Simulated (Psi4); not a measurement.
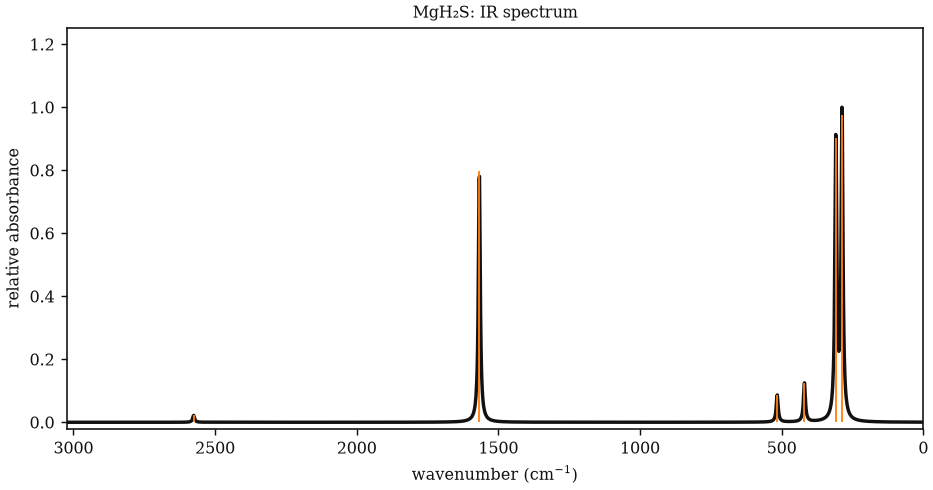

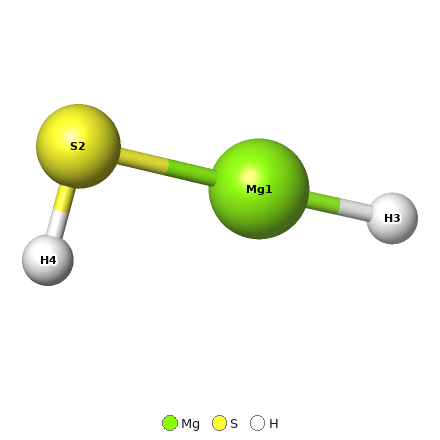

Infrared spectrum of MgH₂S, SMILES [MgH][SH], singlet. Unscaled harmonic wavenumbers and double-harmonic intensities, BP86/cc-pVDZ, Psi4 1.11, at a geometry relaxed at this level, isolated molecule. Lorentzian lines of 8 cm⁻¹ full width. Close modes add up in the curve.

### Which is the highest mode?

2575.8 cm⁻¹ (4.7 km/mol).

### List the modes.

```csv
cm⁻¹,km/mol
286.9,209.0
308.6,193.4
419.7,26.8
515.8,18.5
1567.3,171.0
2575.8,4.7
```

Note: double-zeta basis.

Time and hardware: the Psi4 run behind this (4 atoms in its input) took 45 s on one thread of Intel Xeon Platinum 8488C (Sapphire Rapids). The host was shared with other jobs, which can slow a run.
